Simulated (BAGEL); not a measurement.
# One shape, several levels: CH4N2S (thiourea)

Aim: a comparison of 4 runs (B3LYP/6-31G*, B3LYP/def2-SVPD, PBE0/def2-SVPD, RI-MP2/def2-SVPD) of CH4N2S (thiourea). 

The results are computed with BAGEL 1.2.2.

2 further runs of the same task are left out: 2 set aside as unsound or not needed. Runs told in other sessions of the task aren't counted.

## 1. Starting point

The species is CH4N2S (8 atoms), meant as a singlet with charge 0. As SMILES, `NC(N)=S`. The shape is that of a PBE0-D4/def2-TZVP optimisation. This is one conformer, not always the lowest.

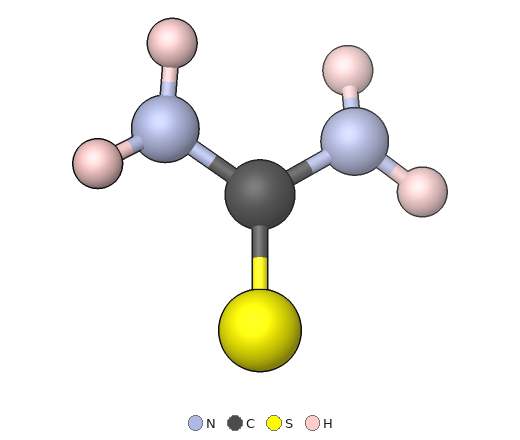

Viewed from a chosen angle; nitrogen light blue, carbon dark grey, sulfur yellow, hydrogen pink.

## 2. The energy at B3LYP/6-31G(d) (density fitting with cc-pvqz-jkfit, spherical functions) (run 1)

The input, input.json:

```json
{ "bagel" : [

{
  "title" : "molecule",
  "basis" : "6-31gs.json",
  "df_basis" : "cc-pvqz-jkfit",
  "angstrom" : true,
  "geometry" : [
    { "atom" : "N", "xyz" : [       0.139170,       1.124690,      -0.314810 ] },
    { "atom" : "C", "xyz" : [      -0.211140,      -0.183550,      -0.349750 ] },
    { "atom" : "N", "xyz" : [       0.125480,      -0.894630,       0.753200 ] },
    { "atom" : "S", "xyz" : [      -0.991870,      -0.862260,      -1.643000 ] },
    { "atom" : "H", "xyz" : [      -0.222080,       1.691000,      -1.061710 ] },
    { "atom" : "H", "xyz" : [       0.309600,       1.581210,       0.566090 ] },
    { "atom" : "H", "xyz" : [      -0.004930,      -1.888350,       0.685650 ] },
    { "atom" : "H", "xyz" : [       0.855790,      -0.568120,       1.364330 ] }
  ]
},

{ "title" : "ks", "xc_func" : "b3lyp" },

{ "title" : "print", "file" : "orbitals.molden", "orbitals" : true }

]}
```

The basis set 6-31G* is read from a file made from the Basis Set Exchange's data (not shown).

Launch:

```sh
BAGEL_NUM_THREADS=1 BAGEL input.json > input.out
```

The program printed:

```text
* using 1 threads per process

  ===============================================================
  ===============================================================

  *** Geometry ***

  { "atom" : "N", "xyz" : [      0.262993,      2.125356,     -0.594905 ] },
  { "atom" : "C", "xyz" : [     -0.398997,     -0.346859,     -0.660932 ] },
  { "atom" : "N", "xyz" : [      0.237123,     -1.690606,      1.423342 ] },
[... 4 lines of this table left out ...]
  { "atom" : "H", "xyz" : [      1.617209,     -1.073591,      2.578210 ] },

  Number of auxiliary basis functions:      670

  Since a DF basis is specified, we compute 2- and 3-index integrals:
    o Being stored without compression. Storage requirement is 0.025 GB

  Number of basis functions:       68
  Number of electrons      :       40

    * METHOD: MOLECULE                             0.45

  *** Kohn-Sham DFT ***

    * Removing 14919 points whose weight is below 1.00e-10
    * Grid points: 104329

  === Nuclear Repulsion ===
   158.2265811517

       - DIIS with orbital gradients will be used.

  === KS iteration (b3lyp / 6-31gs.json) ===
      0       -520.15514383          0.16060215           0.30
      1       -520.76213582          0.16828006           0.29
      2       -492.18606266          0.19313950           0.29
[... 16 lines of this table left out ...]
     19       -548.20911587          0.00000001           0.29
    * SCF iteration converged.

    * Permanent dipole moment:
           (   -0.975506,    -0.848048,    -1.615861) a.u.

    * METHOD: KS                                   6.28

    * METHOD: PRINT                                0.01

  ===============================================================
```

It took 6.9 s on 1 thread of Arm Neoverse V1, shared host; peak memory 0.36 GiB.

## 3. The energy at B3LYP/def2-SVPD (density fitting with cc-pvqz-jkfit) (run 2)

The input, calc.json:

```json
{ "bagel" : [

{
  "title" : "molecule",
  "basis" : "def2-svpd.json",
  "df_basis" : "cc-pvqz-jkfit",
  "angstrom" : true,
  "geometry" : [
    { "atom" : "N", "xyz" : [    0.139170,    1.124690,   -0.314810 ] },
    { "atom" : "C", "xyz" : [   -0.211140,   -0.183550,   -0.349750 ] },
    { "atom" : "N", "xyz" : [    0.125480,   -0.894630,    0.753200 ] },
    { "atom" : "S", "xyz" : [   -0.991870,   -0.862260,   -1.643000 ] },
    { "atom" : "H", "xyz" : [   -0.222080,    1.691000,   -1.061710 ] },
    { "atom" : "H", "xyz" : [    0.309600,    1.581210,    0.566090 ] },
    { "atom" : "H", "xyz" : [   -0.004930,   -1.888350,    0.685650 ] },
    { "atom" : "H", "xyz" : [    0.855790,   -0.568120,    1.364330 ] }
  ]
},
{
  "title" : "ks",
  "xc_func" : "b3lyp"
},
{
  "title" : "print",
  "file" : "orbitals.molden",
  "orbitals" : true
}

]}
```

The basis set def2-SVPD is read from a file made from the Basis Set Exchange's data (not shown).

Launch:

```sh
BAGEL_NUM_THREADS=1 BAGEL calc.json > calc.out
```

The program printed:

```text
* using 1 threads per process

  ===============================================================
  ===============================================================

  *** Geometry ***

  { "atom" : "N", "xyz" : [      0.262993,      2.125356,     -0.594905 ] },
  { "atom" : "C", "xyz" : [     -0.398997,     -0.346859,     -0.660932 ] },
  { "atom" : "N", "xyz" : [      0.237123,     -1.690606,      1.423342 ] },
[... 4 lines of this table left out ...]
  { "atom" : "H", "xyz" : [      1.617209,     -1.073591,      2.578210 ] },

  Number of auxiliary basis functions:      670

  Since a DF basis is specified, we compute 2- and 3-index integrals:
    o Being stored without compression. Storage requirement is 0.076 GB

  Number of basis functions:      119
  Number of electrons      :       40

    * METHOD: MOLECULE                             0.54

  *** Kohn-Sham DFT ***

    * Removing 14919 points whose weight is below 1.00e-10
    * Grid points: 104329

  === Nuclear Repulsion ===
   158.2265811517

       - DIIS with orbital gradients will be used.

  === KS iteration (b3lyp / def2-svpd.json) ===
      0       -518.70834001          0.10468721           0.54
      1       -515.01868455          0.14065718           0.51
      2       -497.25799905          0.15544136           0.51
[... 16 lines of this table left out ...]
     19       -548.02964072          0.00000000           0.52
    * SCF iteration converged.

    * Permanent dipole moment:
           (   -0.931651,    -0.809936,    -1.543223) a.u.

    * METHOD: KS                                  11.10

    * METHOD: PRINT                                0.04

  ===============================================================
```

Run time: 12 s. Hardware: 1 thread of Arm Neoverse V1, shared host; peak memory 0.59 GiB.

Run 3 isn't shown in full; the table further down has it.

## 4. A single-point energy at RI-MP2/def2-SVPD (density fitting with cc-pvqz-jkfit) (run 4)

The input, calc.json:

```json
{ "bagel": [

{
  "title": "molecule",
  "basis": "def2-svpd.json",
  "df_basis": "cc-pvqz-jkfit",
  "angstrom": "true",
  "geometry": [
    { "atom": "N", "xyz": [    0.139170,    1.124690,   -0.314810 ] },
    { "atom": "C", "xyz": [   -0.211140,   -0.183550,   -0.349750 ] },
    { "atom": "N", "xyz": [    0.125480,   -0.894630,    0.753200 ] },
    { "atom": "S", "xyz": [   -0.991870,   -0.862260,   -1.643000 ] },
    { "atom": "H", "xyz": [   -0.222080,    1.691000,   -1.061710 ] },
    { "atom": "H", "xyz": [    0.309600,    1.581210,    0.566090 ] },
    { "atom": "H", "xyz": [   -0.004930,   -1.888350,    0.685650 ] },
    { "atom": "H", "xyz": [    0.855790,   -0.568120,    1.364330 ] }
  ]
},
{ "title": "hf" },
{ "title": "mp2", "ncore": 8 }

]}
```

The basis set def2-SVPD is read from a file made from the Basis Set Exchange's data (not shown).

Launch:

```sh
BAGEL_NUM_THREADS=1 BAGEL calc.json > calc.out
```

The program printed:

```text
* using 1 threads per process

  ===============================================================
  ===============================================================

  *** Geometry ***

  { "atom" : "N", "xyz" : [      0.262993,      2.125356,     -0.594905 ] },
  { "atom" : "C", "xyz" : [     -0.398997,     -0.346859,     -0.660932 ] },
  { "atom" : "N", "xyz" : [      0.237123,     -1.690606,      1.423342 ] },
[... 4 lines of this table left out ...]
  { "atom" : "H", "xyz" : [      1.617209,     -1.073591,      2.578210 ] },

[... 23 lines left out ...]
    * SCF iteration converged.
[... 1 line left out ...]
    * Permanent dipole moment:
[... 2 lines left out ...]
    * METHOD: HF                                   2.39

  *** RHF ***

  === Nuclear Repulsion ===
   158.2265811517

      * DIIS with orbital gradients will be used.

  === RHF iteration (def2-svpd.json) ===
      0       -546.42173397          0.00000000           0.13
    * SCF iteration converged.

    * Permanent dipole moment:
           (   -1.015645,    -0.882934,    -1.682350) a.u.

  === DF-MP2 calculation ===

    * freezing 8 orbitals
    * 3-index integral transformation done
    * assembly done

      MP2 correlation energy:   -0.6281670679      0.11

      MP2 total energy:       -547.0499010403

    * METHOD: MP2                                  0.40

  ===============================================================
```

Run time: 3.6 s. Hardware: 1 thread of Arm Neoverse V1, shared host; peak memory 0.2 GiB.

## 5. All runs side by side

```tsv
run	level	frozen core orbitals	energy (Eh)	dipole moment (D)	HOMO energy (eV)	LUMO energy (eV)	wall time
1	B3LYP/6-31G* (density fitting with cc-pvqz-jkfit, spherical functions)	–	-548.209116	5.26	-5.54	0.04	6.9 s
2	B3LYP/def2-SVPD (density fitting with cc-pvqz-jkfit)	–	-548.029641	5.02	-5.89	-0.61	12 s
3	PBE0/def2-SVPD (density fitting with cc-pvqz-jkfit)	–	-547.703021	5.11	-6.14	-0.38	11 s
4	RI-MP2/def2-SVPD (density fitting with cc-pvqz-jkfit)	8	-547.049901	–	–	–	3.6 s
```

## 6. Outcome

| quantity | value |
| --- | --- |
| run 4: total energy | -547.04990 Eh |
| run 4: correlation energy (8 core orbitals frozen) | -628.2 mEh |

Over runs 1, 2, 3 the dipole moment (its size) runs from 5.02 D (B3LYP/def2-SVPD) to 5.26 D (B3LYP/6-31G*). Over runs 1, 2, 3 the HOMO–LUMO gap runs from 5.28 eV (B3LYP/def2-SVPD) to 5.76 eV (PBE0/def2-SVPD). Totals of different functionals can't be ranked against each other. All runs together took 34 s, the longest 12 s.
